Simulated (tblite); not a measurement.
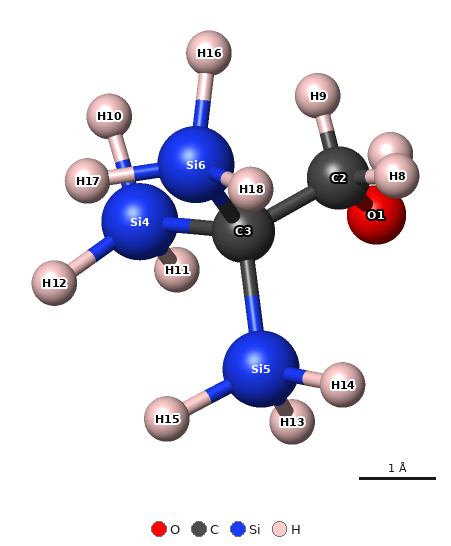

The starting structure (ball-and-stick view, seen at a tilt; atoms are numbered from 1 in the order of the input). Bond lengths as drawn: C–C 1.50 Å, C–H 1.12 to 1.13 Å, C–O 1.37 Å, C–Si 1.86 to 1.88 Å, H–O 1.00 Å and H–Si 1.45 to 1.50 Å.

C2H12OSi3: geometry relaxation (part 1 of 2)

C2H12OSi3, SMILES OCC([SiH3])([SiH3])[SiH3], computed with GFN2-xTB geometry optimisation, gas phase (tblite 0.8.0).

It belongs to a series of runs on one base structure; here: H on C replaced by CH2OH.

**What the program printed**
```
step      E/eV     max force
  0    -533.77879    2.353
  1    -533.92616    0.726
  2    -533.95967    0.402
  3    -533.99088    0.347
  4    -534.01427    0.411
  5    -534.03929    0.413
  6    -534.05402    0.276
  7    -534.06665    0.301
  8    -534.07975    0.315
  9    -534.09575    0.330
 10    -534.10973    0.256
 11    -534.11768    0.182
 12    -534.12253    0.163
 13    -534.12899    0.179
 14    -534.13755    0.205
 15    -534.14624    0.243
 16    -534.15300    0.238
 17    -534.15812    0.210
 18    -534.16322    0.201
 19    -534.16987    0.202
 20    -534.17683    0.239
 21    -534.18219    0.176
 22    -534.18578    0.210
 23    -534.18743    0.397
 24    -534.19134    0.147
 25    -534.19496    0.107
 26    -534.19910    0.125
 27    -534.20229    0.133
 28    -534.20421    0.153
 29    -534.20573    0.075
 30    -534.20628    0.075
 31    -534.20723    0.074
 32    -534.20838    0.085
 33    -534.20980    0.106
 34    -534.21095    0.091
 35    -534.21195    0.135
 36    -534.21293    0.119
 37    -534.21419    0.103
 38    -534.21574    0.086
 39    -534.21681    0.081
 40    -534.21761    0.093
 41    -534.21863    0.113
 42    -534.21976    0.101
 43    -534.22079    0.074
 44    -534.22154    0.073
 45    -534.22215    0.062
 46    -534.22284    0.068
 47    -534.22362    0.061
 48    -534.22434    0.052
 49    -534.22488    0.072
 50    -534.22533    0.087
 51    -534.22580    0.085
 52    -534.22639    0.069
 53    -534.22718    0.076
 54    -534.22811    0.083
 55    -534.22902    0.094
 56    -534.22976    0.086
 57    -534.23026    0.055
 58    -534.23076    0.062
 59    -534.23146    0.057
 60    -534.23220    0.057
 61    -534.23274    0.053
 62    -534.23303    0.043
 63    -534.23321    0.032
 64    -534.23341    0.035
 65    -534.23363    0.035
 66    -534.23379    0.028
 67    -534.23389    0.025
 68    -534.23400    0.029
 69    -534.23415    0.036
 70    -534.23431    0.032
 71    -534.23441    0.019
 72    -534.23447    0.017
 73    -534.23452    0.018
 74    -534.23460    0.021
 75    -534.23469    0.025
 76    -534.23477    0.022
 77    -534.23483    0.019
 78    -534.23491    0.020
 79    -534.23502    0.022
 80    -534.23515    0.028
 81    -534.23528    0.030
 82    -534.23540    0.028
 83    -534.23550    0.022
 84    -534.23559    0.020
 85    -534.23566    0.018
 86    -534.23572    0.018
 87    -534.23580    0.021
 88    -534.23587    0.019
 89    -534.23591    0.013
 90    -534.23593    0.010
 91    -534.23595    0.013
 92    -534.23598    0.016
 93    -534.23603    0.020
 94    -534.23611    0.020
 95    -534.23616    0.012
 96    -534.23618    0.010
 97    -534.23619    0.009
```

**Trajectory as extended XYZ (Å, eV, eV/Å), 12 of the 98 frames kept, from step=0 to step=97**
```
18
Properties=species:S:1:pos:R:3:forces:R:3 step=0 energy=-533.77879
O     0.8863    1.6015   -1.4513    0.8420   2.1660  -0.3660
C     1.2021    0.4924   -0.7131    1.4260  -0.5880   1.3660
C     0.0056   -0.1051   -0.0315    0.0910  -0.2590   0.1850
Si   -0.8438    1.1068    1.1219   -0.7150   0.5760   0.0670
Si   -1.3072   -0.7048   -1.2082   -0.6830  -0.0540  -1.1940
Si    0.6295   -1.4910    1.0424    0.8250  -0.3580   0.7420
H     1.5464    2.3110   -1.1950   -1.2070  -0.9230  -0.7700
H     1.7753   -0.2667   -1.3029   -0.4220   0.3050  -0.0420
H     1.9178    0.8068    0.1040   -0.2950  -0.3610  -0.4550
H     0.0381    1.5383    2.2113   -0.0150   0.0210  -0.0170
H    -1.2957    2.2495    0.3122    0.0460  -0.0110   0.2380
H    -2.0404    0.3874    1.6455    0.3520   0.3270   0.0040
H    -1.8543    0.4231   -1.9877    0.0970  -0.1400   0.0860
H    -0.7315   -1.6604   -2.1766   -0.0580   0.0330   0.1830
H    -2.4589   -1.3009   -0.5097    0.2160  -0.0500   0.0070
H     1.8943   -1.0271    1.6937   -0.2750  -0.1770  -0.1640
H    -0.3230   -1.6469    2.1208   -0.1970  -0.3610   0.1910
H     0.9508   -2.7076    0.3125   -0.0270  -0.1460  -0.0590
18
Properties=species:S:1:pos:R:3:forces:R:3 step=9 energy=-534.09575
O     0.8628    1.6359   -1.4344   -0.2430  -0.0720   0.0790
C     1.2271    0.4986   -0.6651    0.0180   0.1440  -0.1320
C     0.0123   -0.1264    0.0011   -0.0230  -0.0260   0.0370
Si   -0.8674    1.1568    1.0923   -0.2050   0.1800   0.1860
Si   -1.2837   -0.6825   -1.2791   -0.1510  -0.1070  -0.2390
Si    0.6443   -1.5382    1.1094    0.1670  -0.0680   0.1620
H     1.4863    2.3548   -1.3080    0.0690  -0.0930   0.0160
H     1.7095   -0.2285   -1.3338    0.0540  -0.0260  -0.0420
H     1.9597    0.7768    0.1007    0.0560   0.0690  -0.0130
H     0.0171    1.5702    2.1888    0.0670   0.0720  -0.0190
H    -1.3140    2.3406    0.3515    0.0490  -0.0820   0.0520
H    -2.0288    0.4845    1.7029    0.0850   0.1280  -0.0640
H    -1.8539    0.4443   -2.0382    0.1690  -0.1740   0.0780
H    -0.7298   -1.7002   -2.1939    0.0170   0.1670   0.0770
H    -2.3839   -1.3233   -0.5385    0.0620   0.0240  -0.0330
H     1.9196   -1.0847    1.7274   -0.2660  -0.1300  -0.0580
H    -0.3319   -1.8224    2.1683    0.0990  -0.0530  -0.1110
H     0.9458   -2.7500    0.3369   -0.0220   0.0470   0.0260
18
Properties=species:S:1:pos:R:3:forces:R:3 step=18 energy=-534.16322
O     0.7308    1.6596   -1.3378   -0.0310   0.0520   0.0490
C     1.1899    0.5122   -0.6491   -0.0270   0.0730  -0.0660
C     0.0022   -0.1341    0.0464   -0.0380  -0.0510   0.0160
Si   -0.8536    1.2090    1.1163   -0.0400   0.0080   0.0410
Si   -1.2535   -0.7042   -1.2823   -0.0340  -0.0210  -0.0240
Si    0.6315   -1.5797    1.1186    0.0650  -0.0700   0.1140
H     1.4577    2.2816   -1.4180    0.0030   0.0650  -0.1470
H     1.6663   -0.1729   -1.3661   -0.0310  -0.1010  -0.0410
H     1.9683    0.8090    0.0637   -0.0130  -0.0430   0.1960
H     0.0707    1.6603    2.1719   -0.0120  -0.0360  -0.0700
H    -1.3072    2.3862    0.3739    0.0510  -0.0640  -0.0180
H    -2.0404    0.6017    1.7385    0.1050   0.0120   0.0070
H    -1.7633    0.4150   -2.0777    0.0170  -0.0470   0.0670
H    -0.6486   -1.6711   -2.2195    0.0130   0.0680   0.1470
H    -2.3592   -1.3563   -0.5615    0.0610   0.0270  -0.0970
H     1.8788   -1.1626    1.7866   -0.0720  -0.0170  -0.0380
H    -0.3222   -1.9714    2.1608   -0.0230   0.0630  -0.0940
H     0.9432   -2.7760    0.3237    0.0050   0.0820  -0.0400
18
Properties=species:S:1:pos:R:3:forces:R:3 step=26 energy=-534.19910
O     0.6949    1.6910   -1.2664   -0.1080   0.0000   0.0400
C     1.1656    0.5220   -0.6251    0.0550   0.0880  -0.0700
C    -0.0104   -0.1420    0.0692    0.0180   0.0710  -0.0280
Si   -0.8398    1.2161    1.1250   -0.0560   0.0500   0.0660
Si   -1.2434   -0.7081   -1.2666   -0.0380  -0.0240  -0.0490
Si    0.6276   -1.5922    1.1179    0.0250  -0.0170   0.0650
H     1.4305    2.2452   -1.5432    0.0640  -0.0570  -0.0370
H     1.6251   -0.1452   -1.3695    0.0370  -0.0600  -0.0150
H     1.9427    0.7892    0.1035    0.0620   0.0120   0.0550
H     0.1125    1.6790    2.1453    0.0050  -0.0220  -0.0130
H    -1.2820    2.3723    0.3523   -0.0280  -0.0100  -0.0040
H    -2.0141    0.6270    1.7780    0.0400  -0.0060   0.0410
H    -1.7310    0.4081   -2.0685   -0.0390   0.0350  -0.0110
H    -0.5751   -1.6539   -2.1705    0.0170  -0.0310   0.0170
H    -2.3644   -1.3779   -0.6030   -0.0110  -0.0130  -0.0190
H     1.8588   -1.1873    1.8121   -0.0160  -0.0020  -0.0020
H    -0.3606   -1.9870    2.1182   -0.0500  -0.0160  -0.0090
H     0.9543   -2.7499    0.2795    0.0240   0.0010  -0.0270
18
Properties=species:S:1:pos:R:3:forces:R:3 step=35 energy=-534.21195
O     0.6953    1.7158   -1.2216   -0.1150  -0.0500  -0.0490
C     1.1687    0.5338   -0.6104   -0.0070   0.0590  -0.0180
C    -0.0128   -0.1297    0.0791   -0.0020   0.0390   0.0040
Si   -0.8371    1.2299    1.1412   -0.0100   0.0090   0.0400
Si   -1.2350   -0.7036   -1.2685   -0.0100  -0.0140  -0.0040
Si    0.6114   -1.5936    1.1209    0.0150   0.0040  -0.0020
H     1.4201    2.1763   -1.6518    0.0870   0.0400  -0.0460
H     1.6194   -0.1297   -1.3657    0.0060  -0.0020   0.0180
H     1.9543    0.7992    0.1133    0.0280  -0.0800   0.0570
H     0.1449    1.6916    2.1328   -0.0010   0.0250  -0.0230
H    -1.3188    2.3653    0.3594   -0.0090  -0.0280   0.0320
H    -1.9769    0.6402    1.8534    0.0250  -0.0190   0.0010
H    -1.7382    0.4052   -2.0740    0.0130   0.0110  -0.0170
H    -0.5332   -1.6576   -2.1385    0.0050   0.0110  -0.0370
H    -2.3663   -1.3964   -0.6490   -0.0050   0.0040   0.0370
H     1.8298   -1.2020    1.8429   -0.0320   0.0080   0.0310
H    -0.4121   -2.0207    2.0739    0.0070  -0.0060  -0.0270
H     0.9779   -2.7178    0.2510    0.0030  -0.0100   0.0040
18
Properties=species:S:1:pos:R:3:forces:R:3 step=44 energy=-534.22154
O     0.7238    1.7062   -1.2675   -0.0220  -0.0060  -0.0190
C     1.1768    0.5382   -0.6147   -0.0230   0.0200   0.0030
C    -0.0159   -0.1104    0.0712    0.0060  -0.0020   0.0340
Si   -0.8375    1.2250    1.1714    0.0140  -0.0150  -0.0150
Si   -1.2385   -0.6951   -1.2737    0.0100   0.0140   0.0120
Si    0.6024   -1.5808    1.1103   -0.0070  -0.0190   0.0220
H     1.4580    2.1394   -1.7166   -0.0150  -0.0310   0.0320
H     1.6391   -0.1460   -1.3451   -0.0150  -0.0020   0.0270
H     1.9497    0.8016    0.1254    0.0110   0.0150  -0.0140
H     0.1668    1.7292    2.1234   -0.0450  -0.0110  -0.0560
H    -1.3895    2.3395    0.4046    0.0260  -0.0210   0.0090
H    -1.9328    0.5956    1.9238    0.0640   0.0110  -0.0210
H    -1.7477    0.4027   -2.0886   -0.0050   0.0410  -0.0080
H    -0.5363   -1.6402   -2.1541    0.0020  -0.0030  -0.0060
H    -2.3612   -1.3882   -0.6368    0.0070   0.0050   0.0110
H     1.7778   -1.1804    1.8967   -0.0270  -0.0040  -0.0070
H    -0.4511   -2.0354    2.0162   -0.0030  -0.0140  -0.0140
H     1.0072   -2.6945    0.2426    0.0230   0.0220   0.0100
18
Properties=species:S:1:pos:R:3:forces:R:3 step=53 energy=-534.22718
O     0.7113    1.6819   -1.2929   -0.0080  -0.0020   0.0080
C     1.1731    0.5370   -0.6077   -0.0100  -0.0170  -0.0260
C    -0.0169   -0.1100    0.0761   -0.0050   0.0120   0.0740
Si   -0.8310    1.2229    1.1753    0.0100   0.0300   0.0350
Si   -1.2347   -0.6765   -1.2774    0.0090   0.0030   0.0370
Si    0.5884   -1.5850    1.1121    0.0070  -0.0320   0.0160
H     1.4485    2.0954   -1.7527   -0.0020   0.0480  -0.0180
H     1.6379   -0.1605   -1.3202    0.0680  -0.0310  -0.0130
H     1.9426    0.8260    0.1269   -0.0140  -0.0030  -0.0080
H     0.1868    1.7685    2.0868   -0.0160  -0.0150  -0.0270
H    -1.4162    2.3227    0.4131   -0.0060  -0.0300  -0.0020
H    -1.8747    0.5694    1.9747    0.0040   0.0340  -0.0170
H    -1.7391    0.4265   -2.0860   -0.0270   0.0450  -0.0100
H    -0.5293   -1.6151   -2.1580    0.0150  -0.0330  -0.0410
H    -2.3461   -1.3745   -0.6300   -0.0410  -0.0080  -0.0060
H     1.7243   -1.1752    1.9474   -0.0100   0.0030   0.0140
H    -0.4911   -2.0813    1.9652    0.0160  -0.0070  -0.0250
H     1.0576   -2.6659    0.2358    0.0090   0.0050   0.0090
```

Run time: the GFN2-xTB geometry optimisation behind this (18 atoms in its input) needed 1.2 s on one thread of Arm Neoverse N1, with a peak memory of 0.18 GiB. The host was shared with other jobs.
